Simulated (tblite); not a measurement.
Run report: C$_{2}$H$_{7}$ClSi$_{2}$, geometry relaxation (part 1 of 2)

- system: C$_{2}$H$_{7}$ClSi$_{2}$, SMILES C=C[SiH2][SiH2]Cl
- method: GFN2-xTB geometry optimisation, gas phase (tblite 0.8.0)

It belongs to a series of runs on one base structure; here: constitutional isomer.

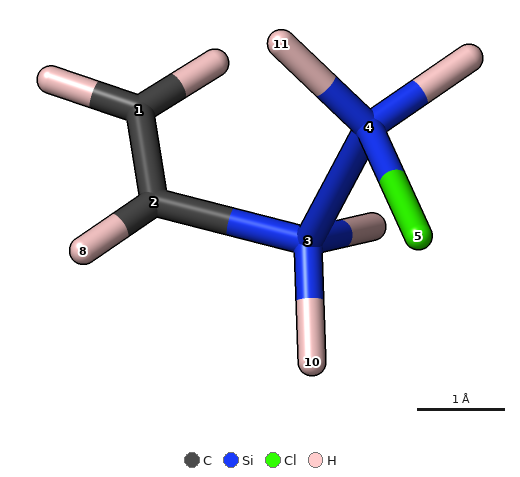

*The input geometry (stick view, seen at a tilt; atoms are numbered from 1 in the order of the input).*

Bond lengths as drawn: Cl–Si 2.11 Å, C–C 1.33 Å, C–H 1.09 to 1.11 Å, C–Si 1.87 Å, H–Si 1.45 to 1.48 Å and Si–Si 2.22 Å.

The input:
```
{"job": {"kind": "relax", "xc": "GFN2-xTB", "basis": "xTB"}, "charge": 0, "multiplicity": 1}
C     -1.594300     1.315200    -0.311900
C     -1.319300     0.333000     0.538500
Si    -0.197300    -1.005900    -0.130100
Si     1.877900    -0.243500     0.020300
Cl     2.915600    -1.594100     1.263300
H     -2.258400     2.156900    -0.007300
H     -1.185100     1.295500    -1.338100
H     -1.686600     0.307800     1.559200
H     -0.619700    -1.282000    -1.511100
H     -0.397100    -2.204500     0.659900
H      1.951200     1.124100     0.546100
H      2.514200    -0.203300    -1.314800
```

The first line tells a small driver script what to run in tblite; the rest is the geometry in Å.

Run on 1 CPU thread, shared host.

Run as:
```bash
OMP_NUM_THREADS=1 python <driver script> task.json out
```

Log:
```
step      E/eV     max force
  0    -431.00558    1.775
  1    -431.10745    0.788
  2    -431.16383    0.431
  3    -431.18088    0.437
  4    -431.20374    0.593
  5    -431.22487    0.454
  6    -431.24170    0.319
  7    -431.25313    0.367
  8    -431.26406    0.343
  9    -431.27143    0.293
 10    -431.27686    0.229
 11    -431.28004    0.225
 12    -431.28253    0.229
 13    -431.28563    0.212
 14    -431.28870    0.187
 15    -431.29104    0.151
 16    -431.29265    0.113
 17    -431.29394    0.092
 18    -431.29524    0.101
 19    -431.29649    0.093
 20    -431.29753    0.084
 21    -431.29847    0.070
 22    -431.29939    0.101
 23    -431.30027    0.102
 24    -431.30106    0.075
 25    -431.30163    0.067
 26    -431.30195    0.044
 27    -431.30212    0.033
 28    -431.30224    0.037
 29    -431.30240    0.044
 30    -431.30261    0.050
 31    -431.30284    0.046
 32    -431.30300    0.025
 33    -431.30309    0.026
 34    -431.30319    0.038
 35    -431.30336    0.057
 36    -431.30364    0.067
 37    -431.30397    0.057
 38    -431.30423    0.056
 39    -431.30441    0.044
 40    -431.30457    0.040
 41    -431.30473    0.042
 42    -431.30487    0.026
 43    -431.30497    0.034
 44    -431.30509    0.032
 45    -431.30526    0.045
 46    -431.30542    0.046
 47    -431.30552    0.026
 48    -431.30556    0.015
 49    -431.30559    0.019
 50    -431.30564    0.029
 51    -431.30572    0.033
 52    -431.30581    0.030
 53    -431.30586    0.014
 54    -431.30588    0.011
 55    -431.30590    0.017
 56    -431.30593    0.022
 57    -431.30597    0.019
 58    -431.30600    0.013
 59    -431.30602    0.013
 60    -431.30604    0.013
 61    -431.30607    0.020
 62    -431.30610    0.019
 63    -431.30613    0.016
 64    -431.30615    0.018
 65    -431.30618    0.017
 66    -431.30624    0.027
 67    -431.30635    0.038
 68    -431.30648    0.040
 69    -431.30660    0.026
 70    -431.30668    0.026
 71    -431.30678    0.031
 72    -431.30694    0.049
 73    -431.30719    0.058
 74    -431.30746    0.045
 75    -431.30770    0.050
 76    -431.30794    0.053
 77    -431.30826    0.053
 78    -431.30856    0.122
 79    -431.30911    0.071
 80    -431.30951    0.038
 81    -431.30982    0.059
 82    -431.30996    0.042
 83    -431.31031    0.071
 84    -431.31188    0.119
 85    -431.31256    0.128
 86    -431.30204    0.492
 87    -431.31358    0.109
 88    -431.31388    0.059
 89    -431.31446    0.048
 90    -431.31462    0.049
 91    -431.31492    0.049
 92    -431.31539    0.051
 93    -431.31613    0.053
 94    -431.31681    0.044
 95    -431.31734    0.046
 96    -431.31766    0.107
 97    -431.31790    0.074
 98    -431.31808    0.079
 99    -431.31821    0.050
100    -431.31829    0.028
101    -431.31835    0.028
102    -431.31839    0.029
103    -431.31847    0.032
104    -431.31862    0.040
105    -431.31883    0.039
106    -431.31897    0.034
107    -431.31896    0.039
108    -431.31904    0.008
```

Trajectory as extended XYZ (Å, eV, eV/Å), 18 of the 109 frames kept, from step=0 to step=108:
```
12
Properties=species:S:1:pos:R:3:forces:R:3 step=0 energy=-431.00558
C    -1.5943    1.3152   -0.3119   -0.6230   0.6570   0.3230
C    -1.3193    0.3330    0.5385    0.0040   0.1130  -0.4650
Si   -0.1973   -1.0059   -0.1301   -1.1800  -0.7140  -0.0250
Si    1.8779   -0.2435    0.0203    1.7630  -0.0550   0.1970
Cl    2.9156   -1.5941    1.2633   -0.2920   0.7640  -0.5950
H    -2.2584    2.1569   -0.0073    0.6800  -0.6020  -0.5520
H    -1.1851    1.2955   -1.3381   -0.4850   0.2210   0.8110
H    -1.6866    0.3078    1.5592   -0.0660   0.1820  -0.2560
H    -0.6197   -1.2820   -1.5111    0.0040  -0.0520   0.0220
H    -0.3971   -2.2045    0.6599   -0.1590  -0.3820   0.1320
H     1.9512    1.1241    0.5461    0.2090  -0.1120   0.0930
H     2.5142   -0.2033   -1.3148    0.1450  -0.0200   0.3170
12
Properties=species:S:1:pos:R:3:forces:R:3 step=6 energy=-431.24170
C    -1.6315    1.3356   -0.2859   -0.0420   0.1430  -0.1620
C    -1.3353    0.3183    0.5078   -0.1110   0.2020  -0.0630
Si   -0.2210   -1.0666   -0.1161   -0.3000  -0.1080  -0.0080
Si    1.9221   -0.2541    0.0135   -0.0300   0.0540  -0.1490
Cl    2.9419   -1.5071    1.2137    0.2710  -0.0460   0.1080
H    -2.2458    2.1921   -0.0350    0.0780  -0.1880   0.1980
H    -1.2499    1.3489   -1.2928   -0.0310   0.0430  -0.1540
H    -1.7054    0.3373    1.5211   -0.0520  -0.1190   0.1090
H    -0.6280   -1.3075   -1.5180    0.0540  -0.0890   0.1810
H    -0.4443   -2.2864    0.6855   -0.0520   0.1120  -0.1270
H     2.0117    1.0962    0.5696    0.0870   0.0010   0.0460
H     2.5868   -0.2074   -1.2894    0.1280  -0.0050   0.0240
12
Properties=species:S:1:pos:R:3:forces:R:3 step=13 energy=-431.28563
C    -1.6493    1.3562   -0.3034   -0.0520   0.0330   0.0410
C    -1.3647    0.3313    0.4853    0.0260   0.0110  -0.0630
Si   -0.2536   -1.0669   -0.1020    0.1270  -0.1350  -0.1030
Si    1.9271   -0.2698    0.0035   -0.0260   0.0450  -0.0550
Cl    3.0265   -1.4665    1.2040    0.1230  -0.1000   0.0790
H    -2.2455    2.1962    0.0182   -0.0220   0.0150  -0.0170
H    -1.2943    1.3901   -1.3229   -0.0480   0.0340   0.0510
H    -1.7316    0.3302    1.5027   -0.0440   0.0180   0.0120
H    -0.6297   -1.3617   -1.4961    0.0200  -0.0190   0.0460
H    -0.4949   -2.2977    0.6728   -0.0250   0.1270  -0.0090
H     2.0584    1.0712    0.5837   -0.0280  -0.0010  -0.0110
H     2.6528   -0.2134   -1.2717   -0.0510  -0.0280   0.0290
12
Properties=species:S:1:pos:R:3:forces:R:3 step=19 energy=-431.29649
C    -1.6678    1.3675   -0.3000    0.0060   0.0170  -0.0250
C    -1.3622    0.3325    0.4662   -0.0250   0.0210  -0.0040
Si   -0.2392   -1.0654   -0.1180    0.0640   0.0580   0.0340
Si    1.9507   -0.2849    0.0157   -0.0240  -0.0390   0.0340
Cl    3.0890   -1.4742    1.2111   -0.0380   0.0370  -0.0480
H    -2.2628    2.2005    0.0389   -0.0670   0.0000   0.0190
H    -1.3282    1.4235   -1.3208    0.0210   0.0400  -0.0470
H    -1.7443    0.3239    1.4795    0.0480  -0.0480   0.0250
H    -0.6236   -1.3971   -1.4953    0.0290   0.0050  -0.0610
H    -0.5251   -2.2617    0.6793   -0.0060  -0.0290   0.0720
H     2.0575    1.0640    0.5844   -0.0020  -0.0370   0.0060
H     2.6571   -0.2292   -1.2670   -0.0050  -0.0260  -0.0050
12
Properties=species:S:1:pos:R:3:forces:R:3 step=25 energy=-431.30163
C    -1.6809    1.3813   -0.3032   -0.0070  -0.0300   0.0110
C    -1.3598    0.3402    0.4501    0.0280  -0.0160   0.0030
Si   -0.2309   -1.0619   -0.1206   -0.0460   0.0290   0.0180
Si    1.9561   -0.2989    0.0216   -0.0090  -0.0090   0.0010
Cl    3.1108   -1.4751    1.2040   -0.0130  -0.0130   0.0030
H    -2.2987    2.1949    0.0477   -0.0020  -0.0260  -0.0010
H    -1.3403    1.4611   -1.3246   -0.0150   0.0090   0.0340
H    -1.7286    0.3037    1.4700   -0.0070   0.0370  -0.0560
H    -0.5968   -1.4054   -1.5036    0.0270   0.0000   0.0160
H    -0.5365   -2.2376    0.7078    0.0100   0.0140  -0.0090
H     2.0551    1.0481    0.5900    0.0170   0.0080   0.0110
H     2.6518   -0.2509   -1.2652    0.0160  -0.0020  -0.0320
12
Properties=species:S:1:pos:R:3:forces:R:3 step=32 energy=-431.30300
C    -1.6897    1.3812   -0.3049    0.0000   0.0130   0.0080
C    -1.3568    0.3436    0.4467   -0.0140  -0.0050  -0.0030
Si   -0.2276   -1.0571   -0.1172   -0.0100  -0.0090  -0.0030
Si    1.9605   -0.3017    0.0185    0.0200   0.0110  -0.0040
Cl    3.1072   -1.4840    1.2021   -0.0030  -0.0180  -0.0010
H    -2.3172    2.1823    0.0555   -0.0130   0.0120  -0.0180
H    -1.3479    1.4762   -1.3233   -0.0110  -0.0060  -0.0020
H    -1.7343    0.3129    1.4618    0.0010  -0.0180   0.0090
H    -0.5765   -1.4092   -1.5027    0.0010   0.0040   0.0220
H    -0.5369   -2.2286    0.7156    0.0080   0.0120  -0.0110
H     2.0665    1.0425    0.5947    0.0220  -0.0020  -0.0120
H     2.6538   -0.2586   -1.2728   -0.0020   0.0050   0.0170
12
Properties=species:S:1:pos:R:3:forces:R:3 step=38 energy=-431.30423
C    -1.7032    1.3863   -0.3038   -0.0450  -0.0260  -0.0210
C    -1.3666    0.3473    0.4448    0.0200   0.0220   0.0080
Si   -0.2213   -1.0446   -0.1106    0.0130   0.0140  -0.0060
Si    1.9736   -0.3013    0.0182   -0.0220  -0.0070   0.0100
Cl    3.0961   -1.5119    1.1981    0.0030   0.0020  -0.0130
H    -2.3465    2.1785    0.0493    0.0110   0.0010   0.0110
H    -1.3649    1.4846   -1.3232    0.0130  -0.0100   0.0040
H    -1.7441    0.3099    1.4602   -0.0090  -0.0060  -0.0050
H    -0.5573   -1.4117   -1.4932   -0.0190   0.0110  -0.0220
H    -0.5296   -2.2179    0.7185    0.0060   0.0040   0.0170
H     2.1041    1.0411    0.5912    0.0180   0.0040   0.0080
H     2.6609   -0.2612   -1.2755    0.0090  -0.0090   0.0090
12
Properties=species:S:1:pos:R:3:forces:R:3 step=44 energy=-431.30509
C    -1.7212    1.3834   -0.3073    0.0310   0.0050   0.0080
C    -1.3691    0.3526    0.4455   -0.0190  -0.0150  -0.0050
Si   -0.2175   -1.0347   -0.1098    0.0080   0.0250   0.0050
Si    1.9799   -0.2997    0.0203   -0.0160  -0.0120   0.0100
Cl    3.0894   -1.5306    1.1910    0.0080   0.0020  -0.0010
H    -2.3651    2.1751    0.0466   -0.0060  -0.0210  -0.0080
H    -1.3732    1.4850   -1.3233   -0.0140  -0.0050   0.0010
H    -1.7528    0.3067    1.4584    0.0050   0.0120  -0.0060
H    -0.5522   -1.4062   -1.4920   -0.0180   0.0130  -0.0150
H    -0.5208   -2.2056    0.7249    0.0030   0.0010   0.0100
H     2.1361    1.0402    0.5919    0.0030   0.0050   0.0180
H     2.6677   -0.2668   -1.2722    0.0140  -0.0080  -0.0180
12
Properties=species:S:1:pos:R:3:forces:R:3 step=51 energy=-431.30572
C    -1.7289    1.3814   -0.3097   -0.0020   0.0060   0.0030
C    -1.3734    0.3537    0.4451    0.0080  -0.0030   0.0020
Si   -0.2131   -1.0248   -0.1095   -0.0210  -0.0230  -0.0050
Si    1.9860   -0.3008    0.0210    0.0300   0.0120  -0.0050
Cl    3.0898   -1.5426    1.1865    0.0030  -0.0010   0.0000
H    -2.3815    2.1659    0.0420   -0.0140   0.0090  -0.0030
H    -1.3829    1.4838   -1.3257    0.0000  -0.0050  -0.0090
H    -1.7576    0.3086    1.4573    0.0010   0.0050   0.0040
H    -0.5572   -1.3927   -1.4923    0.0010   0.0090   0.0160
H    -0.5119   -2.1938    0.7314    0.0050   0.0060  -0.0120
H     2.1569    1.0353    0.6011   -0.0050  -0.0170  -0.0040
H     2.6750   -0.2747   -1.2733   -0.0060   0.0030   0.0140
12
Properties=species:S:1:pos:R:3:forces:R:3 step=57 energy=-431.30597
C    -1.7361    1.3813   -0.3114   -0.0040  -0.0090  -0.0050
C    -1.3740    0.3577    0.4462   -0.0020   0.0050   0.0030
Si   -0.2113   -1.0198   -0.1076    0.0110   0.0120   0.0030
Si    1.9933   -0.3035    0.0213   -0.0160  -0.0100   0.0020
Cl    3.0925   -1.5516    1.1844    0.0040  -0.0040  -0.0020
H    -2.3958    2.1626    0.0361    0.0070  -0.0070  -0.0050
H    -1.3906    1.4802   -1.3283   -0.0050   0.0050   0.0020
H    -1.7592    0.3128    1.4581    0.0070   0.0050   0.0070
H    -0.5605   -1.3823   -1.4891    0.0020  -0.0020  -0.0080
H    -0.5056   -2.1906    0.7307   -0.0050  -0.0040   0.0000
H     2.1683    1.0283    0.6063   -0.0010   0.0080   0.0040
H     2.6804   -0.2758   -1.2728    0.0020   0.0020   0.0000
```

The GFN2-xTB geometry optimisation behind this (12 atoms in its input) took 0.53 s (wall time) on one thread of Arm Neoverse V2, with a peak memory of 0.18 GiB. The machine was shared with other jobs.
